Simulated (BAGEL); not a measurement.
# HF/STO-3G (density fitting with qzvpp-jkfit) run of C2H4O2Si (SMILES C1=CO[SiH2]O1)

Aim: the electronic atomisation energy of C2H4O2Si at HF/STO-3G (density fitting with qzvpp-jkfit), from 5 runs. 

The calculation is run with BAGEL 1.2.2.

16 further runs of the same task are left out: 16 set aside as unsound or not needed.

**1. Starting point**

The species is C2H4O2Si (9 atoms), meant as a singlet with charge 0. As SMILES, `C1=CO[SiH2]O1`. Geometry: relaxed at GFN2-xTB.

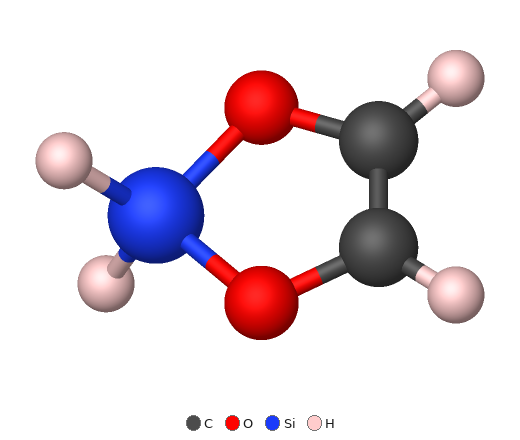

The structure, seen from a chosen angle (carbon dark grey, oxygen red, silicon blue, hydrogen pink).

**2. A single-point energy at HF/STO-3G (density fitting with qzvpp-jkfit)**

File input.json:

```json
{ "bagel" : [

{
  "title" : "molecule",
  "basis" : "sto-3g",
  "df_basis" : "qzvpp-jkfit",
  "angstrom" : true,
  "geometry" : [
    { "atom" : "C", "xyz" : [       0.373560,       1.089810,      -0.479510 ] },
    { "atom" : "C", "xyz" : [       1.102730,       0.422090,       0.402540 ] },
    { "atom" : "O", "xyz" : [       0.530910,      -0.750840,       0.814740 ] },
    { "atom" : "Si", "xyz" : [      -0.924820,      -0.947080,       0.048140 ] },
    { "atom" : "O", "xyz" : [      -0.804560,       0.471240,      -0.800470 ] },
    { "atom" : "H", "xyz" : [       0.575200,       2.024760,      -0.963670 ] },
    { "atom" : "H", "xyz" : [       2.055620,       0.669670,       0.826730 ] },
    { "atom" : "H", "xyz" : [      -0.886430,      -2.090700,      -0.848530 ] },
    { "atom" : "H", "xyz" : [      -2.022210,      -0.888960,       1.000040 ] }
  ]
},

{
  "title" : "hf"
},

{
  "title" : "print",
  "file" : "orbitals.molden",
  "orbitals" : true
}

]}
```

The run is started by

```sh
$ BAGEL_NUM_THREADS=1 BAGEL input.json > input.out
```

Output:

```text
* using 1 threads per process

  ===============================================================
  ===============================================================

  *** Geometry ***

  { "atom" : "C", "xyz" : [      0.705926,      2.059442,     -0.906143 ] },
  { "atom" : "C", "xyz" : [      2.083858,      0.797635,      0.760690 ] },
  { "atom" : "O", "xyz" : [      1.003274,     -1.418882,      1.539635 ] },
[... 5 lines of this table left out ...]
  { "atom" : "H", "xyz" : [     -3.821423,     -1.679891,      1.889802 ] },

  Number of auxiliary basis functions:      504

  Since a DF basis is specified, we compute 2- and 3-index integrals:
    o Being stored without compression. Storage requirement is 0.004 GB

  Number of basis functions:       33
  Number of electrons      :       46

    * METHOD: MOLECULE                             0.19

  *** RHF ***

  === Nuclear Repulsion ===
   236.5934516921

      * DIIS with orbital gradients will be used.

  === RHF iteration (sto-3g) ===
      0       -510.35509092          0.01500236           0.02
      1       -510.43116706          0.00499497           0.02
      2       -510.43908374          0.00101025           0.02
[... 7 lines of this table left out ...]
     10       -510.43969116          0.00000000           0.02
    * SCF iteration converged.

    * Permanent dipole moment:
           (    0.267159,     0.273678,    -0.014068) a.u.

    * METHOD: HF                                   0.34

    * METHOD: PRINT                                0.00

  ===============================================================
```

Run time: 0.66 s. Hardware: 1 thread of Arm Neoverse V1, shared host.

**3. The C atom**

File hf.json:

```json
{ "bagel" : [

{
  "title" : "molecule",
  "basis" : "sto-3g",
  "df_basis" : "qzvpp-jkfit",
  "angstrom" : true,
  "geometry" : [
    { "atom" : "C", "xyz" : [       0.000000,       0.000000,       0.000000 ] }
  ]
},

{ "title" : "uhf", "nopen" : 2 },

{ "title" : "print", "file" : "orbitals.molden", "orbitals" : true }

]}
```

The run is started by

```sh
$ BAGEL_NUM_THREADS=1 BAGEL hf.json > hf.out
```

Output:

```text
* using 1 threads per process

  ===============================================================
  ===============================================================

  *** Geometry ***

  { "atom" : "C", "xyz" : [      0.000000,      0.000000,      0.000000 ] },

  Number of auxiliary basis functions:       75

  Since a DF basis is specified, we compute 2- and 3-index integrals:
    o Being stored without compression. Storage requirement is 0.000 GB

  Number of basis functions:        5
  Number of electrons      :        6

    * METHOD: MOLECULE                             0.01

  *** Open-shell HF ***

  === Nuclear Repulsion ===
     0.0000000000

      * DIIS with orbital gradients will be used.

  === UHF iteration (sto-3g) ===
      0        -37.19852448          0.00000000           0.00
    * SCF iteration converged.

    * S^2 (UHF) is 2.0000

    * Permanent dipole moment:
           (   -0.000000,    -0.000000,    -0.000000) a.u.

    * METHOD: UHF                                  0.01

    * METHOD: PRINT                                0.00

  ===============================================================
```

Run time: 0.16 s. Hardware: 1 thread of Arm Neoverse V1, shared host.

**4. The H atom, same level**

File job.json:

```json
{ "bagel": [

{
  "title": "molecule",
  "basis": "sto-3g",
  "df_basis": "qzvpp-jkfit",
  "angstrom": true,
  "geometry": [
    { "atom": "H", "xyz": [       0.000000,       0.000000,       0.000000 ] }
  ]
},

{ "title": "uhf", "nopen": 1 },

{ "title": "print", "file": "orbitals.molden", "orbitals": true }

]}
```

The run is started by

```sh
$ BAGEL_NUM_THREADS=1 BAGEL job.json > job.out
```

Output:

```text
* using 1 threads per process

  ===============================================================
  ===============================================================

  *** Geometry ***

  { "atom" : "H", "xyz" : [      0.000000,      0.000000,      0.000000 ] },

  Number of auxiliary basis functions:       18

  Since a DF basis is specified, we compute 2- and 3-index integrals:
    o Being stored without compression. Storage requirement is 0.000 GB

  Number of basis functions:        1
  Number of electrons      :        1

    * METHOD: MOLECULE                             0.01

  *** Open-shell HF ***

  === Nuclear Repulsion ===
     0.0000000000

      * DIIS with orbital gradients will be used.

  === UHF iteration (sto-3g) ===
      0         -0.46658185          0.00000000           0.00
    * SCF iteration converged.

    * S^2 (UHF) is 0.7500

    * Permanent dipole moment:
           (    0.000000,     0.000000,     0.000000) a.u.

    * METHOD: UHF                                  0.01

    * METHOD: PRINT                                0.00

  ===============================================================
```

Run time: 0.16 s. Hardware: 1 thread of Arm Neoverse V1, shared host.

**5. The O atom**

File job.json:

```json
{ "bagel": [

{
  "title": "molecule",
  "basis": "sto-3g",
  "df_basis": "qzvpp-jkfit",
  "angstrom": true,
  "geometry": [
    { "atom": "O", "xyz": [    0.000000,    0.000000,    0.000000 ] }
  ]
},
{ "title": "uhf", "nopen": 2 },
{ "title": "print", "file": "orbitals.molden", "orbitals": true }

]}
```

Run the same way, it converges to -73.80422 Eh (log not shown).

**6. The Si atom, same level**

File calc.json:

```json
{ "bagel": [

{
  "title": "molecule",
  "basis": "sto-3g",
  "df_basis": "qzvpp-jkfit",
  "angstrom": true,
  "geometry": [
    { "atom": "Si", "xyz": [    0.000000,    0.000000,    0.000000 ] }
  ]
},
{
  "title": "uhf",
  "charge": 0,
  "nopen": 2
},
{
  "title": "print",
  "file": "orbitals.molden",
  "orbitals": true
}

]}
```

Run the same way, it converges to -285.46647 Eh (log not shown).

**7. What came out**

Level: HF/STO-3G (density fitting with qzvpp-jkfit).

| quantity | value |
| --- | --- |
| molecule: total energy | -510.43969 Eh |
| molecule: dipole moment | 0.97 D |
| molecule: HOMO energy | -5.88 eV |
| molecule: LUMO energy | 9.57 eV |
| molecule: HOMO–LUMO gap | 15.45 eV |
| C atom: total energy | -37.19852 Eh |
| C atom: dipole moment | 0.00 D |
| C atom: ⟨S²⟩ | 2.000 |
| H atom: total energy | -0.46658 Eh |
| H atom: dipole moment | 0.00 D |
| H atom: ⟨S²⟩ | 0.750 |
| O atom: total energy | -73.80422 Eh |
| O atom: dipole moment | 0.00 D |
| O atom: ⟨S²⟩ | 2.000 |
| Si atom: total energy | -285.46647 Eh |
| Si atom: dipole moment | 0.00 D |
| Si atom: ⟨S²⟩ | 2.000 |
| electronic atomisation energy | 29.971 eV |

What this shows: Taking the molecule apart into free atoms costs 29.97 eV (2892 kJ/mol), before zero-point energy and without spin-orbit coupling. Hartree–Fock lacks the correlation of the bonding pairs, which as a rule makes this value much too low; in minimal bases other errors can mask that. In a minimal basis such a difference can be off by several eV, whatever the method.
